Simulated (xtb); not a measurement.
# Run report: C$_{3}$H$_{7}$NSi, geometry relaxation (part 1 of 5)

The run: geometry relaxation of C$_{3}$H$_{7}$NSi. Method and program: GFN1-xTB (xtb 6.7.1).

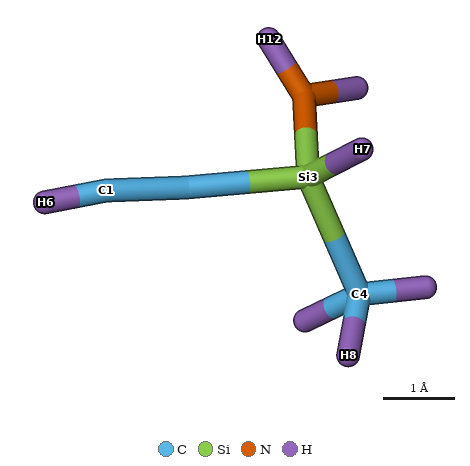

Fig. 1: The input geometry (stick view, seen at a tilt; atoms are numbered from 1 in the order of the input). Bond lengths as drawn: C–C 1.23 Å, C–H 0.94 to 1.22 Å, C–Si 1.84 to 2.00 Å, H–N 0.97 to 1.05 Å, H–Si 1.43 Å and N–Si 1.74 Å.

Results in brief

| quantity | value |
| --- | --- |
| outcome | converged |
| electrons treated | 28 |
| total energy | −15.152749 hartree |
| dispersion energy | −0.004085 hartree |
| basis functions | 40 |
| HOMO | −11.15 eV |
| LUMO | −6.27 eV |
| dipole moment | 1.64 D |
| hardware | 1 thread of Intel Xeon @ 2.50GHz (Skylake/Cascade Lake), 189 GiB of memory available, shared host |
| wall time | 0.63 s |
| peak memory | 0.074 GiB |

Notes

Settings chosen away from the usual ones: method = gfn1-xtb; task = optimise; x = {"model_hessian": "swart"}; opt_level = tight; partner = base.

Input (geom.xyz)
```
12

C     -1.51047000     2.40620000    -0.35605000
C     -0.77982000     1.42018000    -0.32137000
Si     0.44690000     0.05312000    -0.40656000
C      0.93702000    -0.69086000     1.38522000
N     -0.40206000    -1.24153000    -1.20941000
H     -2.09229000     3.13794000    -0.23384000
H      1.59844000     0.57319000    -1.08255000
H      1.33236000     0.26978000     2.03431000
H      1.57058000    -1.45925000     1.33187000
H     -0.03817000    -0.87063000     1.95261000
H     -0.12412000    -2.25774000    -1.17446000
H     -0.88222000    -1.01001000    -2.01587000
```

File .CHRG
```
0
```

File .UHF
```
0
```

File xcontrol
```
$opt
   hessian=swart
$end
```

Launched with:
```bash
xtb geom.xyz -I xcontrol --gfn 1 --opt tight | tee geom.out
```

Output
```
* xtb version 6.7.1
   ID    Z sym.   atoms
    1    6 C      1, 2, 4
    2   14 Si     3
    3    7 N      5
    4    1 H      6-12

           -------------------------------------------------
          |                Calculation Setup                |
           -------------------------------------------------

          program call               : xtb geom.xyz -I xcontrol --gfn 1 --opt tight
          coordinate file            : geom.xyz
          omp threads                :                     1

           -------------------------------------------------
          |                 G F N 1 - x T B                 |
           -------------------------------------------------

      * Hamiltonian:
        H0-scaling (s, p, d)           1.850000    2.250000    2.000000
        zeta-weighting                 0.000000
      * Dispersion:
        s8                             2.400000
        a1                             0.630000
        a2                             5.000000
        s9                             0.000000
      * Repulsion:
        kExp                           1.500000
        rExp                           1.000000
      * Coulomb:
        alpha                          2.000000
        third order                    atomic
        anisotropic                    false
      * Halogen bond correction:
        rad-scale                      1.300000
        damping                        0.440000

          ...................................................
          :                      SETUP                      :
          :.................................................:
          :  # basis functions                  40          :
          :  # atomic orbitals                  39          :
          :  # shells                           25          :
          :  # electrons                        28          :
          :  # halogen bonds                     0          :
          :  max. iterations                   250          :
          :  Hamiltonian                  GFN1-xTB          :
          :  restarted?                      false          :
          :  GBSA solvation                  false          :
          :  PC potential                    false          :
          :  electronic temp.          300.0000000     K    :
          :  accuracy                    1.0000000          :
          :  -> integral cutoff          0.2500000E+02      :
          :  -> integral neglect         0.1000000E-07      :
          :  -> SCF convergence          0.1000000E-05 Eh   :
          :  -> wf. convergence          0.2000000E-04 e    :
          :  Broyden damping             0.4000000          :
          :  net charge                          0          :
          :  unpaired electrons                  0          :
          ...................................................

 iter      E             dE          RMSdq      gap      omega  full diag
   1    -15.3668678 -0.153669E+02  0.813E+00    4.48       0.0  T
   2    -15.3846421 -0.177743E-01  0.489E+00    4.66       1.0  T
   3    -15.3760677  0.857440E-02  0.951E-01    4.56       1.0  T
   4    -15.3866527 -0.105850E-01  0.285E-01    4.51       1.0  T
   5    -15.3871482 -0.495420E-03  0.613E-02    4.57       1.0  T
   6    -15.3871708 -0.226176E-04  0.123E-02    4.57       2.4  T
   7    -15.3871716 -0.788113E-06  0.412E-03    4.57       7.0  T
   8    -15.3871716 -0.176825E-07  0.578E-04    4.57      49.9  T
   9    -15.3871716 -0.129969E-08  0.975E-05    4.57     296.2  T
  10    -15.3871716 -0.812399E-10  0.309E-05    4.57     933.8  T

   *** convergence criteria satisfied after 10 iterations ***

         #    Occupation            Energy/Eh            Energy/eV
      -------------------------------------------------------------
         1        2.0000           -0.7351522             -20.0045
       ...           ...                  ...                  ...
         8        2.0000           -0.4908864             -13.3577
         9        2.0000           -0.4750744             -12.9274
        10        2.0000           -0.4632838             -12.6066
        11        2.0000           -0.4507280             -12.2649
        12        2.0000           -0.4474808             -12.1766
        13        2.0000           -0.4246416             -11.5551
        14        2.0000           -0.4105024             -11.1703 (HOMO)
        15                         -0.2424784              -6.5982 (LUMO)
        16                         -0.2361062              -6.4248
        17                         -0.1407135              -3.8290
        18                         -0.1305381              -3.5521
        19                         -0.1107011              -3.0123
       ...                                ...                  ...
        39                          1.4549998              39.5926
      -------------------------------------------------------------
                  HL-Gap            0.1680240 Eh            4.5722 eV
             Fermi-level           -0.3264904 Eh           -8.8843 eV

 SCC (total)                   0 d,  0 h,  0 min,  0.017 sec
 SCC setup                      ...        0 min,  0.000 sec (  0.747%)
 Dispersion                     ...        0 min,  0.000 sec (  0.334%)
 classical contributions        ...        0 min,  0.000 sec (  0.159%)
 integral evaluation            ...        0 min,  0.003 sec ( 19.888%)
 iterations                     ...        0 min,  0.005 sec ( 30.474%)
 molecular gradient             ...        0 min,  0.008 sec ( 46.494%)
 printout                       ...        0 min,  0.000 sec (  1.686%)

         :::::::::::::::::::::::::::::::::::::::::::::::::::::
         ::                     SUMMARY                     ::
         :::::::::::::::::::::::::::::::::::::::::::::::::::::
         :: total energy             -15.112042115995 Eh    ::
         :: gradient norm              0.279762469641 Eh/a0 ::
         :: HOMO-LUMO gap              4.572165733617 eV    ::
         ::.................................................::
         :: SCC energy               -15.387171593797 Eh    ::
         :: -> electrostatic           0.020079351837 Eh    ::
         :: repulsion energy           0.279216968616 Eh    ::
         :: dispersion energy         -0.004087490814 Eh    ::
         :: halogen bond corr.         0.000000000000 Eh    ::
         :: add. restraining           0.000000000000 Eh    ::
         :: total charge              -0.000000000000 e     ::
         :::::::::::::::::::::::::::::::::::::::::::::::::::::

      -----------------------------------------------------------
     |                   =====================                   |
     |                        A N C O P T                        |
     |                   =====================                   |
     |               Approximate Normal Coordinate               |
     |                Rational Function Optimizer                |
      -----------------------------------------------------------
      -----------------------------------------------------------
     |                   =====================                   |
     |                        A N C O P T                        |
     |                   =====================                   |
     |               Approximate Normal Coordinate               |
     |                Rational Function Optimizer                |
      -----------------------------------------------------------

          ...................................................
          :                      SETUP                      :
          :.................................................:
          :   optimization level             tight          :
          :   max. optcycles                   200          :
          :   ANC micro-cycles                  20          :
          :   degrees of freedom                30          :
          :.................................................:
          :   RF solver                   davidson          :
          :   write xtbopt.log                true          :
          :   linear?                        false          :
          :   energy convergence         0.1000000E-05 Eh   :
          :   grad. convergence          0.8000000E-03 Eh/α :
          :   maxmium RF displ.          1.0000000          :
          :   Hlow (freq-cutoff)         0.1000000E-01      :
          :   Hmax (freq-cutoff)         5.0000000          :
          :   S6 in model hess.         20.0000000          :
          ...................................................

generating ANC from exact Hessian ...
Using Swart-Hessian
 Shifting diagonal of input Hessian by    0.0000000000000000
 Lowest  eigenvalues of input Hessian
    0.000000    0.000000    0.000000    0.000000    0.000000    0.000000
    0.011544    0.048919    0.057413    0.063441    0.120701    0.139294
    0.167607    0.190993    0.211907    0.249278    0.262515    0.341309
 Highest eigenvalues
    1.318806    1.431943    1.527070    1.612078    1.910027    2.202399

........................................................................
.............................. CYCLE    1 ..............................
........................................................................

 iter      E             dE          RMSdq      gap      omega  full diag
   1    -15.3871716 -0.153872E+02  0.775E-06    4.57       0.0  T
   2    -15.3871716 -0.214939E-12  0.464E-06    4.57    6219.2  T
   3    -15.3871716 -0.852651E-13  0.250E-06    4.57   11562.3  T
     SCC iter.                  ...        0 min,  0.002 sec
     gradient                   ...        0 min,  0.009 sec
 * total energy  :   -15.1120421 Eh     change       -0.3808509E-11 Eh
   gradient norm :     0.2797625 Eh/α   predicted     0.0000000E+00 (-100.00%)
   displ. norm   :     0.2235142 α      lambda       -0.5637483E-01
   maximum displ.:     0.1152344 α      in ANC's #26, #24, #20, ...

........................................................................
.............................. CYCLE    2 ..............................
........................................................................

 iter      E             dE          RMSdq      gap      omega  full diag
   1    -15.4039226 -0.154039E+02  0.907E-02    4.89       0.0  T
   2    -15.4039507 -0.280980E-04  0.598E-02    4.93       1.0  T
   3    -15.4039525 -0.178369E-05  0.136E-02    4.94       2.1  T
   4    -15.4039546 -0.206452E-05  0.127E-02    4.94       2.3  T
   5    -15.4039549 -0.358493E-06  0.246E-03    4.94      11.8  T
   6    -15.4039549 -0.698152E-08  0.241E-04    4.94     119.9  T
   7    -15.4039549 -0.460945E-09  0.649E-05    4.94     444.9  T
   8    -15.4039549 -0.236948E-10  0.108E-05    4.94    2684.7  T
     SCC iter.                  ...        0 min,  0.004 sec
     gradient                   ...        0 min,  0.009 sec
 * total energy  :   -15.1425576 Eh     change       -0.3051549E-01 Eh
   gradient norm :     0.1033022 Eh/α   predicted    -0.2959562E-01 (  -3.01%)
   displ. norm   :     0.1502083 α      lambda       -0.1152359E-01
   maximum displ.:     0.0549447 α      in ANC's #13, #26, #12, ...

........................................................................
.............................. CYCLE    3 ..............................
........................................................................

 iter      E             dE          RMSdq      gap      omega  full diag
   1    -15.3939186 -0.153939E+02  0.704E-02    4.77       0.0  T
   2    -15.3939281 -0.951753E-05  0.372E-02    4.77       1.0  T
   3    -15.3939283 -0.232854E-06  0.148E-02    4.77       1.9  T
   4    -15.3939293 -0.100234E-05  0.437E-03    4.77       6.6  T
   5    -15.3939294 -0.841151E-07  0.200E-03    4.77      14.4  T
   6    -15.3939294 -0.145018E-07  0.135E-04    4.77     213.2  T
   7    -15.3939294 -0.563070E-10  0.225E-05    4.77    1282.3  T
     SCC iter.                  ...        0 min,  0.004 sec
     gradient                   ...        0 min,  0.010 sec
 * total energy  :   -15.1493550 Eh     change       -0.6797391E-02 Eh
   gradient norm :     0.0373286 Eh/α   predicted    -0.5891792E-02 ( -13.32%)
   displ. norm   :     0.0962087 α      lambda       -0.2485553E-02
   maximum displ.:     0.0391225 α      in ANC's #19, #13, #16, ...

........................................................................
.............................. CYCLE    4 ..............................
........................................................................
```
